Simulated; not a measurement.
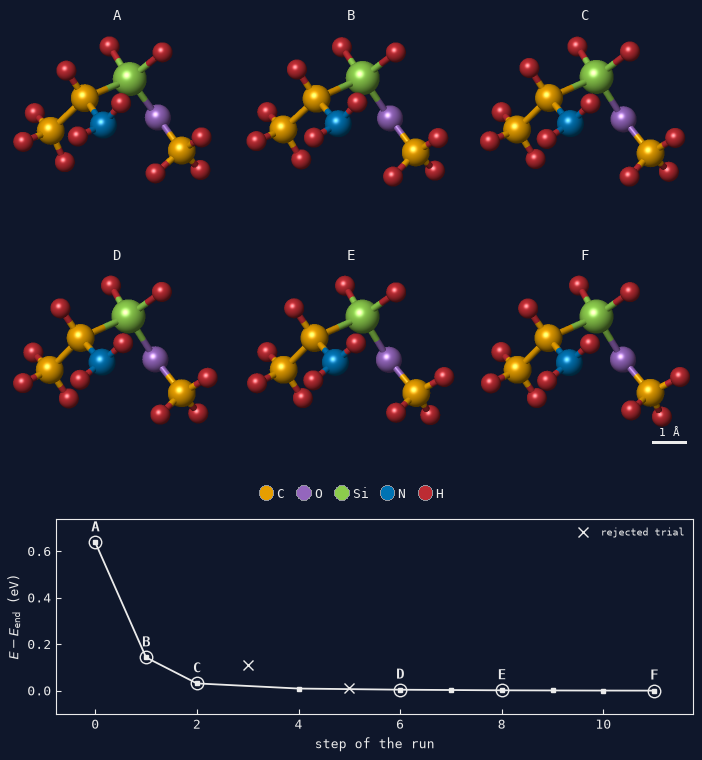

Frames of a relaxation of C3H11NOSi, marked on the history of the run. Style: ball-and-stick. Shown at a tilt.

The run prepares the start of a later molecular dynamics calculation, from a guessed geometry.

All numbers below come from RKS PBE/6-31G.

The input:
```yaml
crystal:
  periodic: [false, false, false]
  atoms:
    - { symbol: C, position_ang: [-0.0601, -2.1257, -1.0841] }
    - { symbol: O, position_ang: [0.761, -1.05, -1.5232] }
    - { symbol: Si, position_ang: [1.3704, -0.0137, -0.3928] }
    - { symbol: C, position_ang: [0.1672, 0.9227, 0.6602] }
    - { symbol: C, position_ang: [-0.9255, 1.6736, -0.1967] }
    - { symbol: "N", position_ang: [-0.6229, -0.0027, 1.5591] }
    - { symbol: H, position_ang: [-0.2673, -2.7374, -1.9462] }
    - { symbol: H, position_ang: [-1.0347, -1.6561, -0.7829] }
    - { symbol: H, position_ang: [0.339, -2.6692, -0.2549] }
    - { symbol: H, position_ang: [2.2618, 0.9836, -1.0446] }
    - { symbol: H, position_ang: [2.261, -0.8002, 0.5594] }
    - { symbol: H, position_ang: [0.6548, 1.6387, 1.3059] }
    - { symbol: H, position_ang: [-1.568, 1.0387, -0.8314] }
    - { symbol: H, position_ang: [-1.6491, 2.2482, 0.4776] }
    - { symbol: H, position_ang: [-0.433, 2.3926, -0.8286] }
    - { symbol: H, position_ang: [-1.3135, 0.5313, 2.1168] }
    - { symbol: H, position_ang: [0.0397, -0.3748, 2.2466] }
basis:
  gaussian: { orbitals: "6-31G" }
hamiltonian:
  xc: pbe
relax:
  f_tol: 0.02
  max_steps: 40
```

Run as
```bash
dft run input.yaml --threads 1 --pin off --max-ram 2048MiB --backend cpu --events-out ev --progress --plain --runs-dir out
```

Describe the path.

The largest move after the best rigid fit is that of H9, 0.46 Å. Largest moves by element: H 0.46 Å, C 0.15 Å, Si 0.12 Å, O 0.11 Å, N 0.10 Å. Among the contacts that change: O2–Si3 1.650 → 1.754 Å, Si3–C4 1.853 → 1.938 Å, C1–O2 1.423 → 1.464 Å, C4–C5 1.579 → 1.538 Å. Among the angles between lasting bonds that change: C4–N6–H17 106.4° → 114.6°, N6–C4–H12 106.6° → 113.9°, H16–N6–H17 104.9° → 111.4°. The energy falls by 0.638 eV in 9 accepted moves (11 points after the start). The largest force component goes from 3.5 to 0.0097 eV/Å. The line search rejected the trial steps at points 3, 5 of the run, counted from 0. Cost: 3.1 min on 1 thread of Intel(R) Xeon(R) Processor @ 2.50GHz (Skylake/Cascade Lake), on a shared host, peak memory 0.16 GiB. From step 0 to 1: H8 moves most (0.17 Å), energy −0.495 eV. From step 1 to 2: H9 moves most (0.11 Å), energy −0.112 eV. From step 2 to 6: H7 moves most (0.09 Å), energy −0.027 eV. From step 6 to 8: H9 moves most (0.12 Å), energy −0.003 eV. From step 8 to 11: H8 moves most (0.10 Å), energy −0.001 eV.

| step | E − E(0), eV | largest force component, eV/Å | note |
| --- | --- | --- | --- |
| 0 | 0.0000 | 3.5279 |  |
| 1 | -0.4949 | 1.1505 |  |
| 2 | -0.6066 | 0.4604 |  |
| 3 | -0.5289 | 1.3434 | rejected |
| 4 | -0.6287 | 0.2363 |  |
| 5 | -0.6242 | 0.2488 | rejected |
| 6 | -0.6337 | 0.0232 |  |
| 7 | -0.6351 | 0.0242 |  |
| 8 | -0.6363 | 0.0548 |  |
| 9 | -0.6369 | 0.0604 |  |
| 10 | -0.6374 | 0.0315 |  |
| 11 | -0.6376 | 0.0097 |  |
